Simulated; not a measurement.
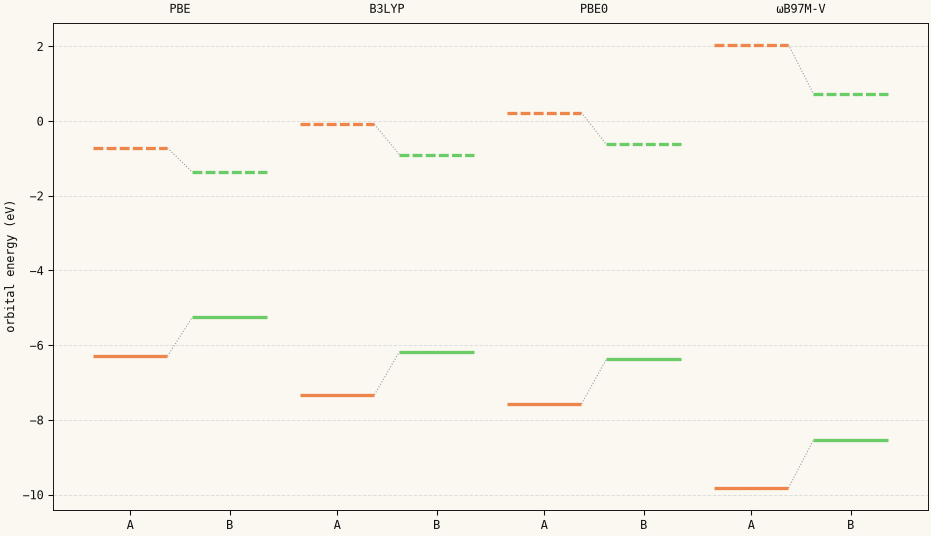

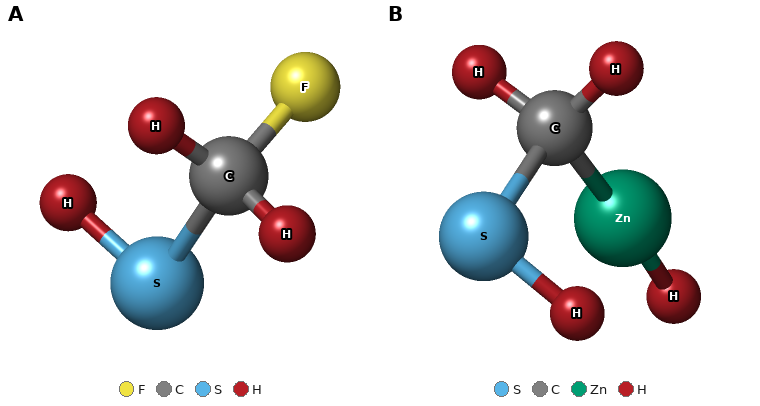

One change: A, CH₃FS (SMILES FCS), becomes B, CH₄SZn (SMILES S[CH2][ZnH]). F on C is replaced by ZnH. HOMO (solid) and LUMO (dashed) computed in def2-TZVPP at PBE0-D4/def2-TZVP geometries, both minima by their frequencies, gas phase. Empty levels above zero depend strongly on the basis.

Question: What does the change do to HOMO and LUMO?

Answer: PBE: the HOMO rises by 1.04 eV, the LUMO falls by 0.64 eV, and the separation goes from 5.57 to 3.89 eV. B3LYP: the HOMO rises by 1.15 eV, the LUMO falls by 0.81 eV, and the separation goes from 7.24 to 5.28 eV. PBE0: the HOMO rises by 1.19 eV, the LUMO falls by 0.85 eV, and the separation goes from 7.80 to 5.75 eV. ωB97M-V: the HOMO rises by 1.27 eV, the LUMO falls by 1.31 eV, and the separation goes from 11.86 to 9.28 eV.

Question: Do the functionals agree on the effect?

Answer: They agree on the direction for both levels; the HOMO shift lies between 1.04 and 1.27 eV and the LUMO shift between −1.31 and −0.64 eV, while the separations themselves differ by up to 6.3 eV between functionals.
